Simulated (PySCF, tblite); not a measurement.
# C₂H₂Br₂, a complex of two parts: NMR shifts, interaction energy, infrared bands, spin-spin couplings and core binding energies, part 2 of 3

tblite 0.8.0 and PySCF 2.14.0. Atoms count from 0, parts from 1.

## 5. Coupled-cluster interaction energy: CCSD(T) and MP2

What the job is given:

```
{"job": {"kind": "intercc", "basis": "aug-cc-pVDZ", "basis_mid": "aug-cc-pVTZ", "basis_large": "aug-cc-pVQZ"}, "charge": 0, "multiplicity": 1, "parts": [{"atoms": "0-1", "charge": 0, "multiplicity": 1}, {"atoms": "2-5", "charge": 0, "multiplicity": 1}]}
Br     1.012626    -0.000514     0.142035
Br    -1.220456    -0.159990    -0.395366
C     -3.953534    -0.819716    -1.472632
C     -4.206145     0.071577    -0.709826
H     -3.739027    -1.611905    -2.152188
H     -4.439002     0.862412    -0.034810
```

Level: CCSD(T)/aug-cc-pVDZ and MP2/aug-cc-pVTZ, aug-cc-pVQZ counterpoise interaction energy, frozen core, gas phase.

Output:

```text
part 1, own basis, geometry of the cluster
final grid: 26152 points
cycle   1  E = -5144.8999075908  dE = -2.044e+00  |g| = 2.442e-01  |ddm| = 2.659e+00
cycle   2  E = -5144.9131219440  dE = -1.321e-02  |g| = 1.125e-01  |ddm| = 3.324e-01
cycle   3  E = -5144.9154703962  dE = -2.348e-03  |g| = 1.705e-02  |ddm| = 1.008e-01
cycle   4  E = -5144.9156308947  dE = -1.605e-04  |g| = 3.516e-03  |ddm| = 2.720e-02
cycle   5  E = -5144.9156401343  dE = -9.240e-06  |g| = 4.499e-04  |ddm| = 6.530e-03
cycle   6  E = -5144.9156402637  dE = -1.294e-07  |g| = 1.184e-04  |ddm| = 1.027e-03
cycle   7  E = -5144.9156402672  dE = -3.562e-09  |g| = 1.984e-05  |ddm| = 1.708e-04
cycle   8  E = -5144.9156402675  dE = -2.628e-10  |g| = 2.329e-06  |ddm| = 7.213e-05
converged SCF energy = -5144.9156402675

part 2, own basis, geometry of the cluster
final grid: 33160 points
cycle   1  E = -76.8281071336  dE =  1.754e-01  |g| = 2.469e-01  |ddm| = 4.082e+00
cycle   2  E = -76.8488702913  dE = -2.076e-02  |g| = 5.637e-02  |ddm| = 1.044e+00
cycle   3  E = -76.8502381253  dE = -1.368e-03  |g| = 1.143e-02  |ddm| = 1.770e-01
cycle   4  E = -76.8502861208  dE = -4.800e-05  |g| = 2.417e-03  |ddm| = 4.153e-02
cycle   5  E = -76.8502877615  dE = -1.641e-06  |g| = 3.588e-04  |ddm| = 6.831e-03
cycle   6  E = -76.8502878453  dE = -8.382e-08  |g| = 9.643e-05  |ddm| = 1.716e-03
cycle   7  E = -76.8502878509  dE = -5.570e-09  |g| = 1.149e-05  |ddm| = 5.313e-04
cycle   8  E = -76.8502878510  dE = -8.964e-11  |g| = 4.947e-06  |ddm| = 6.836e-05
converged SCF energy = -76.8502878510

part 1, own basis, relaxed alone
final grid: 26152 points
cycle   1  E = -5144.8997377143  dE = -2.016e+00  |g| = 2.472e-01  |ddm| = 2.678e+00
cycle   2  E = -5144.9132411283  dE = -1.350e-02  |g| = 1.147e-01  |ddm| = 3.399e-01
cycle   3  E = -5144.9156879807  dE = -2.447e-03  |g| = 1.710e-02  |ddm| = 1.030e-01
cycle   4  E = -5144.9158512189  dE = -1.632e-04  |g| = 3.546e-03  |ddm| = 2.774e-02
cycle   5  E = -5144.9158606643  dE = -9.445e-06  |g| = 4.338e-04  |ddm| = 6.676e-03
cycle   6  E = -5144.9158607941  dE = -1.298e-07  |g| = 8.424e-05  |ddm| = 1.041e-03
cycle   7  E = -5144.9158607962  dE = -2.103e-09  |g| = 1.988e-05  |ddm| = 1.485e-04
cycle   8  E = -5144.9158607964  dE = -1.892e-10  |g| = 2.328e-06  |ddm| = 5.952e-05
converged SCF energy = -5144.9158607964

part 2, own basis, relaxed alone
final grid: 33160 points
cycle   1  E = -76.8283703268  dE =  1.821e-01  |g| = 2.475e-01  |ddm| = 4.090e+00
cycle   2  E = -76.8491208146  dE = -2.075e-02  |g| = 5.641e-02  |ddm| = 1.052e+00
cycle   3  E = -76.8504849596  dE = -1.364e-03  |g| = 1.171e-02  |ddm| = 1.770e-01
cycle   4  E = -76.8505343734  dE = -4.941e-05  |g| = 2.479e-03  |ddm| = 4.192e-02
cycle   5  E = -76.8505361065  dE = -1.733e-06  |g| = 3.592e-04  |ddm| = 7.047e-03
cycle   6  E = -76.8505361909  dE = -8.439e-08  |g| = 9.636e-05  |ddm| = 1.732e-03
cycle   7  E = -76.8505361965  dE = -5.579e-09  |g| = 1.099e-05  |ddm| = 5.369e-04
cycle   8  E = -76.8505361966  dE = -8.923e-11  |g| = 3.242e-06  |ddm| = 6.994e-05
converged SCF energy = -76.8505361966

cluster
final grid: 8312 points
cycle   1  E = -5221.7620930809  dE = -6.056e-03  |g| = 2.793e-02  |ddm| = 7.224e-01
cycle   2  E = -5221.7627806959  dE = -6.876e-04  |g| = 1.074e-02  |ddm| = 1.231e-01
cycle   3  E = -5221.7629059518  dE = -1.253e-04  |g| = 5.953e-03  |ddm| = 4.567e-02
cycle   4  E = -5221.7629259713  dE = -2.002e-05  |g| = 1.481e-03  |ddm| = 1.822e-02
cycle   5  E = -5221.7629285709  dE = -2.600e-06  |g| = 4.396e-04  |ddm| = 8.189e-03
cycle   6  E = -5221.7629287413  dE = -1.704e-07  |g| = 1.218e-04  |ddm| = 1.853e-03
cycle   7  E = -5221.7629287562  dE = -1.495e-08  |g| = 4.133e-05  |ddm| = 5.385e-04
cycle   8  E = -5221.7629287574  dE = -1.165e-09  |g| = 1.564e-05  |ddm| = 1.581e-04
cycle   9  E = -5221.7629287575  dE = -1.046e-10  |g| = 4.416e-06  |ddm| = 4.049e-05
converged SCF energy = -5221.7629287575

part 1 in the basis of the cluster
final grid: 8312 points
cycle   1  E = -5144.9157061244  dE = -7.500e-05  |g| = 1.392e-03  |ddm| = 5.241e-01
cycle   2  E = -5144.9157068883  dE = -7.639e-07  |g| = 1.902e-04  |ddm| = 5.661e-02
cycle   3  E = -5144.9157069063  dE = -1.800e-08  |g| = 4.617e-05  |ddm| = 8.384e-03
cycle   4  E = -5144.9157069068  dE = -4.729e-10  |g| = 1.022e-05  |ddm| = 5.188e-04
converged SCF energy = -5144.9157069068

part 2 in the basis of the cluster
final grid: 8312 points
cycle   1  E = -76.8503355912  dE = -4.744e-05  |g| = 1.307e-03  |ddm| = 2.375e-01
cycle   2  E = -76.8503362015  dE = -6.103e-07  |g| = 1.672e-04  |ddm| = 2.441e-02
cycle   3  E = -76.8503362152  dE = -1.367e-08  |g| = 1.529e-05  |ddm| = 3.298e-03
cycle   4  E = -76.8503362153  dE = -1.378e-10  |g| = 4.644e-06  |ddm| = 1.386e-04
converged SCF energy = -76.8503362153

Interaction energy (kcal/mol)
  counterpoise       -3.308
  uncorrected        -4.740
  dispersion part     0.000
  deformation         0.030
  binding            -3.279

Decomposition of the uncorrected value (kcal/mol)
  electrostatic      -8.670
  Pauli              14.871
  orbital            -4.325
  dispersion          0.000
  correlation        -6.616

Charge of each part in the cluster: -0.026 0.026
part 1, own basis, geometry of the cluster
final grid: 26152 points
cycle   1  E = -5144.9037640239  dE = -2.067e+00  |g| = 3.057e-01  |ddm| = 9.436e+00
cycle   2  E = -5144.9180951628  dE = -1.433e-02  |g| = 1.589e-01  |ddm| = 7.940e-01
cycle   3  E = -5144.9211483053  dE = -3.053e-03  |g| = 1.815e-02  |ddm| = 3.131e-01
cycle   4  E = -5144.9213210686  dE = -1.728e-04  |g| = 4.242e-03  |ddm| = 3.563e-02
cycle   5  E = -5144.9213337045  dE = -1.264e-05  |g| = 6.598e-04  |ddm| = 9.977e-03
cycle   6  E = -5144.9213339484  dE = -2.439e-07  |g| = 1.563e-04  |ddm| = 1.508e-03
cycle   7  E = -5144.9213339573  dE = -8.894e-09  |g| = 3.398e-05  |ddm| = 3.299e-04
cycle   8  E = -5144.9213339576  dE = -3.593e-10  |g| = 4.259e-06  |ddm| = 7.253e-05
converged SCF energy = -5144.9213339576

part 2, own basis, geometry of the cluster
final grid: 33160 points
cycle   1  E = -76.8323781848  dE =  1.740e-01  |g| = 2.520e-01  |ddm| = 4.375e+00
cycle   2  E = -76.8532638100  dE = -2.089e-02  |g| = 5.728e-02  |ddm| = 6.912e-01
cycle   3  E = -76.8546432797  dE = -1.379e-03  |g| = 1.246e-02  |ddm| = 2.189e-01
cycle   4  E = -76.8546974518  dE = -5.417e-05  |g| = 2.524e-03  |ddm| = 4.592e-02
cycle   5  E = -76.8546992450  dE = -1.793e-06  |g| = 3.723e-04  |ddm| = 5.720e-03
cycle   6  E = -76.8546993337  dE = -8.869e-08  |g| = 1.035e-04  |ddm| = 1.306e-03
cycle   7  E = -76.8546993399  dE = -6.179e-09  |g| = 1.260e-05  |ddm| = 6.317e-04
cycle   8  E = -76.8546993400  dE = -1.100e-10  |g| = 4.833e-06  |ddm| = 1.001e-04
converged SCF energy = -76.8546993400

part 1, own basis, relaxed alone
final grid: 26152 points
cycle   1  E = -5144.9036608922  dE = -2.040e+00  |g| = 3.082e-01  |ddm| = 9.466e+00
cycle   2  E = -5144.9182561734  dE = -1.460e-02  |g| = 1.610e-01  |ddm| = 7.937e-01
cycle   3  E = -5144.9214216828  dE = -3.166e-03  |g| = 1.820e-02  |ddm| = 3.154e-01
cycle   4  E = -5144.9215971807  dE = -1.755e-04  |g| = 4.280e-03  |ddm| = 3.565e-02
cycle   5  E = -5144.9216100652  dE = -1.288e-05  |g| = 7.099e-04  |ddm| = 9.908e-03
cycle   6  E = -5144.9216103285  dE = -2.632e-07  |g| = 1.728e-04  |ddm| = 1.624e-03
cycle   7  E = -5144.9216103389  dE = -1.043e-08  |g| = 3.347e-05  |ddm| = 3.632e-04
cycle   8  E = -5144.9216103393  dE = -3.774e-10  |g| = 4.217e-06  |ddm| = 7.357e-05
converged SCF energy = -5144.9216103393

part 2, own basis, relaxed alone
final grid: 33160 points
cycle   1  E = -76.8326485523  dE =  1.807e-01  |g| = 2.526e-01  |ddm| = 4.393e+00
cycle   2  E = -76.8535242217  dE = -2.088e-02  |g| = 5.735e-02  |ddm| = 6.933e-01
cycle   3  E = -76.8549003571  dE = -1.376e-03  |g| = 1.274e-02  |ddm| = 2.183e-01
cycle   4  E = -76.8549561249  dE = -5.577e-05  |g| = 2.576e-03  |ddm| = 4.677e-02
cycle   5  E = -76.8549580023  dE = -1.877e-06  |g| = 3.726e-04  |ddm| = 5.858e-03
cycle   6  E = -76.8549580915  dE = -8.917e-08  |g| = 1.035e-04  |ddm| = 1.312e-03
cycle   7  E = -76.8549580977  dE = -6.188e-09  |g| = 1.218e-05  |ddm| = 6.381e-04
cycle   8  E = -76.8549580978  dE = -1.099e-10  |g| = 3.176e-06  |ddm| = 1.021e-04
converged SCF energy = -76.8549580978

cluster
final grid: 8312 points
cycle   1  E = -5221.7721412178  dE = -6.108e-03  |g| = 2.844e-02  |ddm| = 4.173e-01
cycle   2  E = -5221.7728436864  dE = -7.025e-04  |g| = 1.126e-02  |ddm| = 8.837e-02
cycle   3  E = -5221.7729696474  dE = -1.260e-04  |g| = 6.620e-03  |ddm| = 4.226e-02
cycle   4  E = -5221.7729922737  dE = -2.263e-05  |g| = 1.606e-03  |ddm| = 2.052e-02
cycle   5  E = -5221.7729951855  dE = -2.912e-06  |g| = 4.821e-04  |ddm| = 7.526e-03
cycle   6  E = -5221.7729954005  dE = -2.151e-07  |g| = 1.413e-04  |ddm| = 2.023e-03
cycle   7  E = -5221.7729954185  dE = -1.791e-08  |g| = 4.652e-05  |ddm| = 6.048e-04
cycle   8  E = -5221.7729954200  dE = -1.588e-09  |g| = 1.405e-05  |ddm| = 1.887e-04
cycle   9  E = -5221.7729954201  dE = -9.095e-11  |g| = 5.353e-06  |ddm| = 3.857e-05
converged SCF energy = -5221.7729954201

part 1 in the basis of the cluster
final grid: 8312 points
cycle   1  E = -5144.9213445186  dE = -1.680e-05  |g| = 6.670e-04  |ddm| = 2.634e-01
cycle   2  E = -5144.9213446613  dE = -1.428e-07  |g| = 8.782e-05  |ddm| = 2.542e-02
cycle   3  E = -5144.9213446646  dE = -3.303e-09  |g| = 2.433e-05  |ddm| = 3.401e-03
cycle   4  E = -5144.9213446648  dE = -1.110e-10  |g| = 5.132e-06  |ddm| = 1.662e-04
converged SCF energy = -5144.9213446648

part 2 in the basis of the cluster
final grid: 8312 points
cycle   1  E = -76.8547095310  dE = -9.815e-06  |g| = 5.377e-04  |ddm| = 2.172e-01
cycle   2  E = -76.8547096335  dE = -1.025e-07  |g| = 6.186e-05  |ddm| = 2.033e-02
cycle   3  E = -76.8547096355  dE = -2.041e-09  |g| = 5.583e-06  |ddm| = 2.758e-03
cycle   4  E = -76.8547096355  dE = -1.630e-11  |g| = 3.053e-06  |ddm| = 1.337e-04
converged SCF energy = -76.8547096355

Interaction energy (kcal/mol)
  counterpoise       -3.733
  uncorrected        -4.924
  dispersion part     0.000
  deformation         0.208
  binding            -3.524

Decomposition of the uncorrected value (kcal/mol)
  electrostatic      -8.635
  Pauli              14.907
  orbital            -4.369
  dispersion          0.000
  correlation        -6.826

Charge of each part in the cluster: -0.027 0.027
part 1 in the basis of the cluster: E(HF) = -5144.761450570  E2 = -0.278193304  E(CCSD corr) = -0.297512557  (T) = -0.008904992
part 2 in the basis of the cluster: E(HF) = -76.828720975  E2 = -0.263088553  E(CCSD corr) = -0.279256550  (T) = -0.012279282
cluster: E(HF) = -5221.587436499  E2 = -0.547728495  E(CCSD corr) = -0.580348778  (T) = -0.022118321

Counterpoise interaction energy (kcal/mol)
  hf_small                   1.716
  mp2_small                 -2.329
  ccsd_small                -0.530
  ccsdt_small               -1.116
  hf_large                   1.919
  mp2_large                 -3.733
  hf_middle                  1.954
  mp2_middle                -3.308
  scs_mp2_large             -2.320
  mp2_limit                 -4.017
  ccsdt_less_mp2             1.213
  ccsdt_limit_estimate      -2.804
  bsse_mp2_large             1.191
```

It took 6.5 min on 1 thread of AMD EPYC 9R14, shared host; peak memory 2.2 GiB.

Contacts at this geometry (a selection, picked against the atoms' radii; other short pairs can be missing):

| atoms | distance (Å) | kind (by distance and angle) | angle (°) |
| --- | --- | --- | --- |
| Br1···C2 | 3.01 | inside the van der Waals sum | – |

Differences are taken before rounding.

| method | interaction energy (kcal/mol) | from CCSD(T), limit estimate (kcal/mol) |
| --- | --- | --- |
| HF/aug-cc-pVDZ | 1.72 | +4.52 |
| MP2/aug-cc-pVDZ | -2.33 | +0.47 |
| CCSD/aug-cc-pVDZ | -0.53 | +2.27 |
| CCSD(T)/aug-cc-pVDZ | -1.12 | +1.69 |
| HF/aug-cc-pVQZ | 1.92 | +4.72 |
| MP2/aug-cc-pVQZ | -3.73 | -0.93 |
| SCS-MP2/aug-cc-pVQZ | -2.32 | +0.48 |
| MP2, extrapolated | -4.02 | -1.21 |
| CCSD(T), limit estimate | -2.80 | 0 |

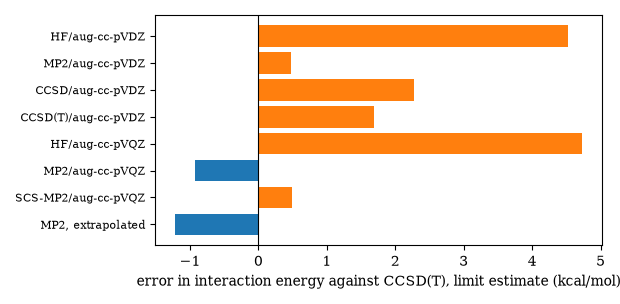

How far each level lands from CCSD(T), limit estimate.

These energies keep the parts at their geometry in the cluster; deforming them to it costs 0.21 kcal/mol (MP2).

## 6. Interaction energy: wB97M-D3(BJ)/def2-TZVPD

What the job is given:

```
{"job": {"kind": "inter", "xc": "wB97M-D3(BJ)", "basis": "def2-TZVPD", "pairs": false}, "charge": 0, "multiplicity": 1, "parts": [{"atoms": "0-1", "charge": 0, "multiplicity": 1}, {"atoms": "2-5", "charge": 0, "multiplicity": 1}]}
Br     1.012626    -0.000514     0.142035
Br    -1.220456    -0.159990    -0.395366
C     -3.953534    -0.819716    -1.472632
C     -4.206145     0.071577    -0.709826
H     -3.739027    -1.611905    -2.152188
H     -4.439002     0.862412    -0.034810
```

Level: wB97M-D3(BJ)/def2-TZVPD interaction energy, counterpoise and uncorrected, gas phase.

Output:

```text
part 1, own basis, geometry of the cluster
coarse grid: 14664 points
cycle   1  E = -5148.2887176415  dE = -2.033e+00  |g| = 4.157e-01  |ddm| = 1.565e+00
cycle   2  E = -5148.3001343785  dE = -1.142e-02  |g| = 2.961e-01  |ddm| = 3.424e-01
cycle   3  E = -5148.3083681517  dE = -8.234e-03  |g| = 8.998e-03  |ddm| = 1.527e-01
cycle   4  E = -5148.3084126207  dE = -4.447e-05  |g| = 2.020e-03  |ddm| = 1.254e-02
cycle   5  E = -5148.3084161886  dE = -3.568e-06  |g| = 6.124e-04  |ddm| = 4.098e-03
final grid: 26152 points
cycle   6  E = -5148.3083859526  dE = -1.178e-07  |g| = 3.625e-04  |ddm| = 9.622e-04
cycle   7  E = -5148.3083859761  dE = -2.351e-08  |g| = 2.398e-04  |ddm| = 4.789e-04
cycle   8  E = -5148.3083859901  dE = -1.403e-08  |g| = 2.177e-05  |ddm| = 1.710e-04
cycle   9  E = -5148.3083859904  dE = -2.401e-10  |g| = 1.104e-05  |ddm| = 3.034e-05
converged SCF energy = -5148.3083859904

part 2, own basis, geometry of the cluster
coarse grid: 15304 points
cycle   1  E = -77.3669908799  dE =  1.159e-01  |g| = 2.363e-01  |ddm| = 5.046e+00
cycle   2  E = -77.3789933263  dE = -1.200e-02  |g| = 1.141e-01  |ddm| = 1.297e+00
cycle   3  E = -77.3820925249  dE = -3.099e-03  |g| = 1.617e-02  |ddm| = 2.164e-01
cycle   4  E = -77.3821730281  dE = -8.050e-05  |g| = 2.232e-03  |ddm| = 3.530e-01
cycle   5  E = -77.3821752917  dE = -2.264e-06  |g| = 2.369e-04  |ddm| = 2.181e-02
final grid: 33160 points
cycle   6  E = -77.3821915478  dE = -4.647e-08  |g| = 7.607e-05  |ddm| = 6.472e-03
cycle   7  E = -77.3821915513  dE = -3.577e-09  |g| = 3.360e-05  |ddm| = 1.616e-03
cycle   8  E = -77.3821915516  dE = -2.905e-10  |g| = 3.098e-05  |ddm| = 3.983e-04
converged SCF energy = -77.3821915516

part 1, own basis, relaxed alone
coarse grid: 14664 points
cycle   1  E = -5148.2883782740  dE = -2.009e+00  |g| = 4.173e-01  |ddm| = 1.572e+00
cycle   2  E = -5148.2999922503  dE = -1.161e-02  |g| = 2.981e-01  |ddm| = 3.458e-01
cycle   3  E = -5148.3084688635  dE = -8.477e-03  |g| = 9.172e-03  |ddm| = 1.549e-01
cycle   4  E = -5148.3085152596  dE = -4.640e-05  |g| = 2.086e-03  |ddm| = 1.293e-02
cycle   5  E = -5148.3085189216  dE = -3.662e-06  |g| = 7.177e-04  |ddm| = 4.179e-03
final grid: 26152 points
cycle   6  E = -5148.3084908138  dE = -1.453e-07  |g| = 4.273e-04  |ddm| = 1.047e-03
cycle   7  E = -5148.3084908451  dE = -3.134e-08  |g| = 2.811e-04  |ddm| = 5.542e-04
cycle   8  E = -5148.3084908643  dE = -1.918e-08  |g| = 2.486e-05  |ddm| = 2.012e-04
cycle   9  E = -5148.3084908646  dE = -2.892e-10  |g| = 1.238e-05  |ddm| = 3.237e-05
converged SCF energy = -5148.3084908646

part 2, own basis, relaxed alone
coarse grid: 15304 points
cycle   1  E = -77.3668377504  dE =  1.217e-01  |g| = 2.385e-01  |ddm| = 5.383e+00
cycle   2  E = -77.3789582455  dE = -1.212e-02  |g| = 1.157e-01  |ddm| = 1.392e+00
cycle   3  E = -77.3821429220  dE = -3.185e-03  |g| = 1.613e-02  |ddm| = 2.369e-01
cycle   4  E = -77.3822230375  dE = -8.012e-05  |g| = 2.225e-03  |ddm| = 3.723e-01
cycle   5  E = -77.3822252882  dE = -2.251e-06  |g| = 2.366e-04  |ddm| = 2.297e-02
final grid: 33160 points
cycle   6  E = -77.3822392125  dE = -4.608e-08  |g| = 7.548e-05  |ddm| = 7.842e-03
cycle   7  E = -77.3822392161  dE = -3.608e-09  |g| = 2.630e-05  |ddm| = 1.045e-03
cycle   8  E = -77.3822392164  dE = -3.039e-10  |g| = 2.320e-05  |ddm| = 4.208e-04
converged SCF energy = -77.3822392164

cluster
final grid: 59312 points
cycle   1  E = -5225.6915048737  dE = -7.082e-03  |g| = 3.138e-02  |ddm| = 3.726e+00
cycle   2  E = -5225.6923566831  dE = -8.518e-04  |g| = 1.550e-02  |ddm| = 7.582e-01
cycle   3  E = -5225.6924834680  dE = -1.268e-04  |g| = 9.402e-03  |ddm| = 7.227e-02
cycle   4  E = -5225.6925281685  dE = -4.470e-05  |g| = 1.738e-03  |ddm| = 6.460e-02
cycle   5  E = -5225.6925302174  dE = -2.049e-06  |g| = 5.467e-04  |ddm| = 7.503e-03
cycle   6  E = -5225.6925303684  dE = -1.510e-07  |g| = 1.830e-04  |ddm| = 9.836e-03
cycle   7  E = -5225.6925303838  dE = -1.544e-08  |g| = 9.322e-05  |ddm| = 1.120e-03
cycle   8  E = -5225.6925303863  dE = -2.496e-09  |g| = 2.834e-05  |ddm| = 4.759e-04
cycle   9  E = -5225.6925303867  dE = -3.647e-10  |g| = 7.347e-06  |ddm| = 4.634e-04
converged SCF energy = -5225.6925303867

part 1 in the basis of the cluster
final grid: 59312 points
cycle   1  E = -5148.3086661863  dE = -2.930e-04  |g| = 2.187e-03  |ddm| = 2.729e+00
cycle   2  E = -5148.3086680599  dE = -1.874e-06  |g| = 3.558e-04  |ddm| = 4.236e-01
cycle   3  E = -5148.3086681026  dE = -4.270e-08  |g| = 1.755e-04  |ddm| = 5.336e-02
cycle   4  E = -5148.3086681065  dE = -3.961e-09  |g| = 1.368e-05  |ddm| = 3.140e-03
cycle   5  E = -5148.3086681066  dE = -9.823e-11  |g| = 2.952e-06  |ddm| = 5.436e-04
converged SCF energy = -5148.3086681066

part 2 in the basis of the cluster
final grid: 59312 points
cycle   1  E = -77.3822787248  dE = -8.725e-05  |g| = 2.030e-03  |ddm| = 3.415e-01
cycle   2  E = -77.3822831885  dE = -4.464e-06  |g| = 4.913e-04  |ddm| = 4.206e-02
cycle   3  E = -77.3822834863  dE = -2.978e-07  |g| = 1.592e-04  |ddm| = 9.828e-03
cycle   4  E = -77.3822834926  dE = -6.304e-09  |g| = 5.059e-05  |ddm| = 1.249e-03
cycle   5  E = -77.3822834932  dE = -6.604e-10  |g| = 2.469e-05  |ddm| = 4.431e-04
converged SCF energy = -77.3822834932

Interaction energy (kcal/mol)
  counterpoise       -2.312
  uncorrected        -2.555
  dispersion part    -1.322
  deformation         0.098
  binding            -2.215

Decomposition of the uncorrected value (kcal/mol)
  electrostatic      -8.097
  Pauli              11.951
  orbital            -5.088
  dispersion         -1.322

Charge of each part in the cluster: -0.033 0.033
```

Run time: 27 s. Hardware: 1 thread of AMD EPYC 9R14, shared host; peak memory 0.89 GiB.

Contacts at this geometry (a selection, picked against the atoms' radii; other short pairs can be missing):

| atoms | distance (Å) | kind (by distance and angle) | angle (°) |
| --- | --- | --- | --- |
| Br1···C2 | 3.01 | inside the van der Waals sum | – |

The decomposition goes in steps from the parts' own densities: electrostatics between them unchanged, then the rise on making their orbitals orthogonal (called Pauli here; it holds the exchange-correlation between the parts too, so it can be small or negative at long range), then orbital relaxation, then the dispersion term. Charges of the parts share the cluster's density out in proportion to the parts' own densities.

The SCF energies in the log hold no dispersion term; the tabulated energies do.

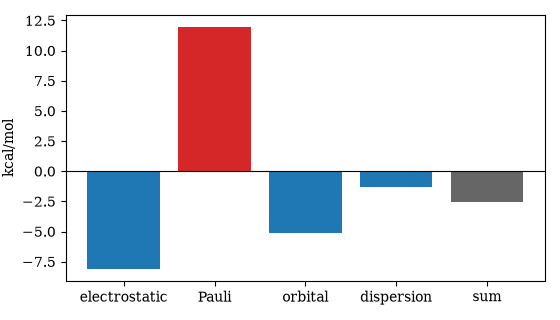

The terms of the uncorrected interaction energy.

The parts:

| part | SMILES | deformation (kcal/mol) | HOMO alone (eV) | charge in the cluster (e) |
| --- | --- | --- | --- | --- |
| 1 | BrBr | 0.07 | -10.40 | -0.033 |
| 2 | C#C | 0.03 | -10.84 | 0.033 |

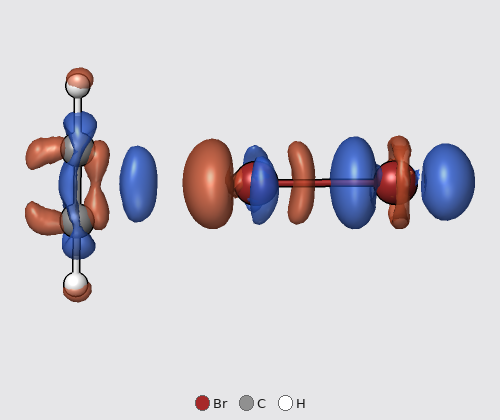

Density of the cluster less that of its parts, at ±0.006 e/Å³ (gain blue, loss red).

[end of part 2 of 3]
